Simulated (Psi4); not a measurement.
Interaction calculation, with input and output: CH₃GeNO (part 1 of 2)

CH₃GeNO, SMILES [GeH2].N=C=O, computed with PBEh-3c/def2-mSVP, RKS (Psi4 1.11).

Some settings of this run were made unusual or wrong on purpose.

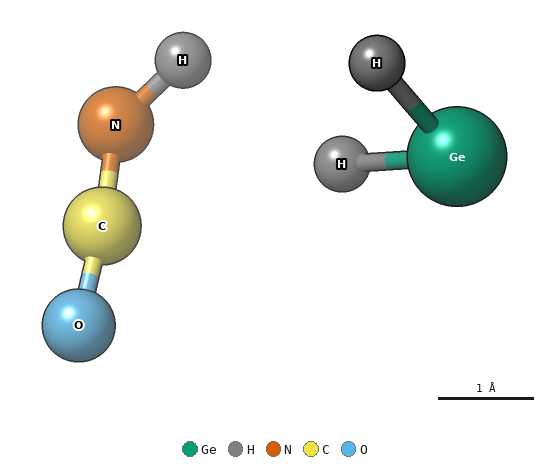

Fig. 1: The structure (ball-and-stick view, seen at a tilt). Sticks mark near contacts. Bond lengths as drawn: C–N 1.21 Å, C–O 1.16 Å, Ge–H 1.59 Å and H–N 1.00 Å.

## Input file (job.in)
```
memory 1600 MB

molecule {
  0 1
  Ge    -0.570100     0.405100    -0.263700
  H      0.783000     0.743600     0.509000
  H     -0.212900    -1.148700    -0.245300
  --
  0 1
  N      1.161500    -3.345440     0.193000
  C      1.444010    -3.095710    -0.954920
  O      1.749090    -2.992230    -2.070010
  H      0.817220    -2.682900     0.864600
  symmetry c1
  no_reorient
  no_com
}

set ints_tolerance 0.01
set scf_type direct
set maxiter 50

result, w = energy('pbeh-3c', bsse_type='nocp', return_wfn=True)
```

Command:
```bash
psi4 -n 1 job.in job.out
```

## The program's output
```
Psi4 1.11 release

  //>>>>>>>>>>>>>>>>>>>>>>>>>>>>>>>>>>>//
  //   ManyBody Setup: N-Body Levels 2 //
  //<<<<<<<<<<<<<<<<<<<<<<<<<<<<<<<<<<<//

    Model chemistry "(auto)" (§A):          3
        Number of 1-body computations:      2 (nocp: 2, cp: 0, vmfc_compute: 0)
        Number of 2-body computations:      1 (nocp: 1, cp: 0, vmfc_compute: 0)

    -----------------------------------------------------------------------
                               Psi4 1.11 release

    h
    h
    h

    -----------------------------------------------------------------------

    Memory:     1.5 GiB
    Threads:    1
                ecpint, einsums, f̶o̶r̶t̶e̶, gauxc, gcp, g̶d̶m̶a̶, geometric, g̶p̶u̶_̶d̶f̶c̶c̶,
                i̶n̶t̶e̶g̶r̶a̶t̶o̶r̶x̶x̶, i̶p̶i̶, libefp, m̶d̶i̶, m̶p̶2̶d̶, m̶r̶c̶c̶, ooo,
                o̶p̶e̶n̶f̶e̶r̶m̶i̶o̶n̶p̶s̶i̶4̶, pcmsolver, p̶s̶i̶4̶f̶o̶c̶k̶c̶i̶, p̶s̶i̶x̶a̶s̶,
                p̶y̶e̶i̶n̶s̶u̶m̶s̶, r̶e̶s̶p̶, s̶i̶m̶i̶n̶t̶, s̶n̶s̶m̶p̶2̶,
                v̶2̶r̶d̶m̶_̶c̶a̶s̶s̶c̶f̶

   => Loading Basis Set <=

    Name: DEF2-MSVP
    Role: ORBITAL
    Keyword: BASIS

   => PBEH3C: Empirical Dispersion <=

        s6 =       1.000000
        s8 =       0.000000
        a1 =       0.486000
        a2 =       4.500000

         ---------------------------------------------------------
                                   SCF
                              RKS Reference
                        1 Threads,   1525 MiB Core
         ---------------------------------------------------------

  ==> Geometry <==

    Molecular point group: c1
    Full point group: C1

    Geometry (in Bohr), charge = 0, multiplicity = 1:

       Center              X                  Y                   Z               Mass
    ------------   -----------------  -----------------  -----------------  -----------------
         GE          -1.077332864124     0.765528053423    -0.498320779283    73.921177761000
         H            1.479655556234     1.405200346890     0.961870597858     1.007825032230
         H           -0.402322692110    -2.170728400313    -0.463549818575     1.007825032230

  Running in c1 symmetry.

  Rotational constants: A =      6.50645  B =      0.40544  C =      0.38166 [cm^-1]
  Rotational constants: A = 195058.58538  B =  12154.91797  C =  11441.92375 [MHz]
  Nuclear repulsion =   21.473702028079853

  Charge       = 0
  Multiplicity = 1
  Electrons    = 34
  Nalpha       = 17
  Nbeta        = 17

  ==> Algorithm <==

  SCF Algorithm Type is DIRECT.
  DIIS enabled.
  MOM disabled.
  Fractional occupation disabled.
  Guess Type is SAD.
  Energy threshold   = 1.00e-06
  Density threshold  = 1.00e-06
  Integral threshold = 1.00e-02

  ==> Primary Basis <==

  Basis Set: DEF2-MSVP
    Blend: DEF2-MSVP
    Number of shells: 16
    Number of basis functions: 36
    Number of Cartesian functions: 39
    Spherical Harmonics?: true
    Max angular momentum: 2

  ==> DFT Potential <==

   => LibXC <=

    Version 7.1.2

   => Composite Functional: PBEH3C <=

    PBE Hybrid based 3C composite method with a small basis set, gCP and D3(BJ)

    Deriv               =              1
    GGA                 =           TRUE
    Meta                =          FALSE

    Exchange Hybrid     =           TRUE
    MP2 Hybrid          =          FALSE

   => Exchange Functionals <=

    0.5800     XC_GGA_X_PBE

   => Exact (HF) Exchange <=

    0.4200               HF

   => Correlation Functionals <=

    1.0000     XC_GGA_C_PBE

   => LibXC Density Thresholds  <==

    XC_GGA_C_PBE:  1.00E-12
    XC_GGA_X_PBE:  1.00E-15

   => Molecular Quadrature <=

    Radial Scheme          =       TREUTLER
    Pruning Scheme         =           NONE
    Nuclear Scheme         =       TREUTLER

    Blocking Scheme        =         OCTREE
    BS radius alpha        =              1
    Pruning alpha          =              1
    Radial Points          =             75
    Spherical Points       =            302
    Total Points           =          65177
    Total Blocks           =            535
    Max Points             =            256
    Max Functions          =             36
    Weights Tolerance      =       1.00E-15

   => Loading Basis Set <=

    Name: (DEF2-MSVP AUX)
    Role: JKFIT
    Keyword: DF_BASIS_SCF

  Starting with a DF guess...

  ==> Integral Setup <==

  DFHelper Memory: AOs need 0.004 GiB; user supplied 1.060 GiB.
  SCF_SUBTYPE=INCORE selected. In-core MEM_DF algorithm will be used.
  Using in-core AOs.

  ==> MemDFJK: Density-Fitted J/K Matrices <==

    J tasked:                   Yes
    K tasked:                   Yes
    wK tasked:                   No
    Memory [MiB]:              1084
    Algorithm:                 Core
    Schwarz Cutoff:           1E-02
    Mask sparsity (%):       8.3333
    Fitting Condition:        1E-10

   => Auxiliary Basis Set <=

  Basis Set: (DEF2-MSVP AUX)
    Blend: DEF2-UNIVERSAL-JKFIT
    Number of shells: 72
    Number of basis functions: 302
    Number of Cartesian functions: 411
    Spherical Harmonics?: true
    Max angular momentum: 5

  Cached 100.0% of DFT collocation blocks in 0.058 [GiB].

  Minimum eigenvalue in the overlap matrix is 4.0244843132E-02.
  Reciprocal condition number of the overlap matrix is 1.2290356189E-02.
    Using symmetric orthogonalization.

  ==> Pre-Iterations <==

  SCF Guess: Superposition of Atomic Densities via on-the-fly atomic UHF (no occupation information).

   -------------------------
    Irrep   Nso     Nmo
   -------------------------
     A         36      36
   -------------------------
    Total      36      36
   -------------------------

  ==> Iterations <==

                           Total Energy        Delta E     RMS |[F,P]|

   @DF-RKS iter SAD: -2073.30202693167075   -2.07330e+03   0.00000e+00
   @DF-RKS iter   1: -2075.96127265481027   -2.65925e+00   6.13284e-02 DIIS/ADIIS
   @DF-RKS iter   2: -2075.58002583413099    3.81247e-01   8.53921e-02 DIIS/ADIIS
   @DF-RKS iter   3: -2077.12822166531942   -1.54820e+00   1.48137e-03 DIIS/ADIIS
   @DF-RKS iter   4: -2077.12982192253639   -1.60026e-03   4.26631e-04 DIIS/ADIIS
   @DF-RKS iter   5: -2077.13003601901710   -2.14096e-04   2.85312e-05 DIIS
   @DF-RKS iter   6: -2077.13003662463279   -6.05616e-07   2.67433e-06 DIIS
   @DF-RKS iter   7: -2077.13003663230120   -7.66840e-09   2.78498e-07 DIIS

  DF guess converged.

  ==> DirectJK: Integral-Direct J/K Matrices <==

    J tasked:                  Yes
    K tasked:                  Yes
    wK tasked:                  No
    Integrals threads:           1
    Screening Type:           CSAM
    Screening Cutoff:        1E-02
    Incremental Fock:           No

   @RKS iter   8: -2076.96070223273955   -2.07696e+03   5.98131e-02 DIIS/ADIIS
   @RKS iter   9: -2077.49477337423787   -5.34071e-01   7.81618e-03 DIIS/ADIIS
   @RKS iter  10: -2077.52256154065526   -2.77882e-02   3.87531e-03 DIIS/ADIIS
   @RKS iter  11: -2077.52721321201761   -4.65167e-03   2.81266e-03 DIIS/ADIIS
   @RKS iter  12: -2077.52992521808619   -2.71201e-03   2.87556e-04 DIIS/ADIIS
   @RKS iter  13: -2077.52997494663578   -4.97285e-05   6.57597e-05 DIIS
   @RKS iter  14: -2077.52998055388252   -5.60725e-06   2.59601e-05 DIIS
   @RKS iter  15: -2077.52998127954243   -7.25660e-07   3.69471e-06 DIIS
   @RKS iter  16: -2077.52998131219147   -3.26490e-08   7.50214e-07 DIIS
  Energy and wave function converged.

  ==> Post-Iterations <==

   Electrons on quadrature grid:
      Ntotal   =   33.9999918428 ; deviation = -8.157e-06

    Orbital Energies [Eh]
    ---------------------

    Doubly Occupied:

       1A   -400.300608     2A    -50.430742     3A    -44.838208
       4A    -44.837289     5A    -44.836114     6A     -6.614290
       7A     -4.683904     8A     -4.663823     9A     -4.654220
      10A     -1.418477    11A     -1.398047    12A     -1.377430
      13A     -1.374982    14A     -1.368401    15A     -0.609607
      16A     -0.375031    17A     -0.349526

    Virtual:

      18A     -0.145951    19A     -0.079652    20A      0.014988
      21A      0.319317    22A      0.368081    23A      0.373940
      24A      0.378036    25A      0.398112    26A      0.428714
      27A      0.443686    28A      0.457809    29A      0.697848
      30A      1.165866    31A      1.178946    32A      2.444367
      33A      2.447845    34A      2.457120    35A      2.577570
      36A      2.782856

    Final Occupation by Irrep:
              A
    DOCC [    17 ]
    NA   [    17 ]
    NB   [    17 ]

  @RKS Final Energy: -2077.52998131219147

   => Energetics <=

    Nuclear Repulsion Energy =             21.4737020280798525
    One-Electron Energy =               -2937.8017385174980518
    Two-Electron Energy =                 884.9976755563349116
    DFT Exchange-Correlation Energy =     -46.2045822365555452
    Empirical Dispersion Energy =           0.0049618574470781
    VV10 Nonlocal Energy =                  0.0000000000000000
    Total Energy =                      -2077.5299813121914667

Computation Completed

Properties will be evaluated at   0.000000,   0.000000,   0.000000 [a0]

Properties computed using the SCF density matrix

 Multipole Moments:

 ------------------------------------------------------------------------------------
     Multipole            Electronic (a.u.)      Nuclear  (a.u.)        Total (a.u.)
 ------------------------------------------------------------------------------------

 L = 1.  Multiply by 2.5417464519 to convert [e a0] to [Debye]
 Dipole X            :         32.5371710          -33.3973188           -0.8601478
 Dipole Y            :        -23.1619502           23.7313697            0.5694194
 Dipole Z            :         15.0453634          -15.4479442           -0.4025807
 Magnitude           :                                                    1.1073229

 ------------------------------------------------------------------------------------

	total time  =          2 seconds =       0.03 minutes

    Psi4 run time: 0:00:02.83

    -----------------------------------------------------------------------
                               Psi4 1.11 release

    h
    h
    h

    -----------------------------------------------------------------------

    Memory:     1.5 GiB
    Threads:    1
                ecpint, einsums, f̶o̶r̶t̶e̶, gauxc, gcp, g̶d̶m̶a̶, geometric, g̶p̶u̶_̶d̶f̶c̶c̶,
                i̶n̶t̶e̶g̶r̶a̶t̶o̶r̶x̶x̶, i̶p̶i̶, libefp, m̶d̶i̶, m̶p̶2̶d̶, m̶r̶c̶c̶, ooo,
                o̶p̶e̶n̶f̶e̶r̶m̶i̶o̶n̶p̶s̶i̶4̶, pcmsolver, p̶s̶i̶4̶f̶o̶c̶k̶c̶i̶, p̶s̶i̶x̶a̶s̶,
                p̶y̶e̶i̶n̶s̶u̶m̶s̶, r̶e̶s̶p̶, s̶i̶m̶i̶n̶t̶, s̶n̶s̶m̶p̶2̶,
                v̶2̶r̶d̶m̶_̶c̶a̶s̶s̶c̶f̶

  ==> Geometry <==

    Molecular point group: c1
    Full point group: C1

    Geometry (in Bohr), charge = 0, multiplicity = 1:

       Center              X                  Y                   Z               Mass
    ------------   -----------------  -----------------  -----------------  -----------------
         N            2.194916894719    -6.321965369152     0.364717142213    14.003074004430
         C            2.728783422422    -5.850044063841    -1.804537271722    12.000000000000
         O            3.305301068777    -5.654495204379    -3.911751976959    15.994914619570
         H            1.544321984247    -5.069946221991     1.633857208071     1.007825032230

  Running in c1 symmetry.

  Rotational constants: A =      0.40029  B =      0.03041  C =      0.02826 [cm^-1]
  Rotational constants: A =  12000.26841  B =    911.64909  C =    847.30902 [MHz]
  Nuclear repulsion =   59.480636097638488

  Charge       = 0
  Multiplicity = 1
  Electrons    = 22
  Nalpha       = 11
  Nbeta        = 11

  ==> Primary Basis <==

  Basis Set: DEF2-MSVP
    Blend: DEF2-MSVP
    Number of shells: 23
    Number of basis functions: 47
    Number of Cartesian functions: 50
    Spherical Harmonics?: true
    Max angular momentum: 2

   => Molecular Quadrature <=

    Radial Scheme          =       TREUTLER
    Pruning Scheme         =           NONE
    Nuclear Scheme         =       TREUTLER

    Blocking Scheme        =         OCTREE
    BS radius alpha        =              1
    Pruning alpha          =              1
    Radial Points          =             75
    Spherical Points       =            302
    Total Points           =          86065
    Total Blocks           =            701
    Max Points             =            256
    Max Functions          =             45
    Weights Tolerance      =       1.00E-15

  ==> Integral Setup <==

  DFHelper Memory: AOs need 0.004 GiB; user supplied 1.016 GiB.
  SCF_SUBTYPE=INCORE selected. In-core MEM_DF algorithm will be used.
  Using in-core AOs.

  ==> MemDFJK: Density-Fitted J/K Matrices <==

    J tasked:                   Yes
    K tasked:                   Yes
    wK tasked:                   No
    Memory [MiB]:              1039
    Algorithm:                 Core
    Schwarz Cutoff:           1E-02
    Mask sparsity (%):      15.0294
    Fitting Condition:        1E-10

   => Auxiliary Basis Set <=

  Basis Set: (DEF2-MSVP AUX)
    Blend: DEF2-UNIVERSAL-JKFIT
    Number of shells: 81
    Number of basis functions: 247
    Number of Cartesian functions: 295
    Spherical Harmonics?: true
    Max angular momentum: 4

  Cached 100.0% of DFT collocation blocks in 0.102 [GiB].
```

Cost: the Psi4 run behind this (7 atoms in its input) took 21 s of wall time on one thread of AMD EPYC 7B13 (Zen 3). The host was shared with other jobs, which can slow a run.
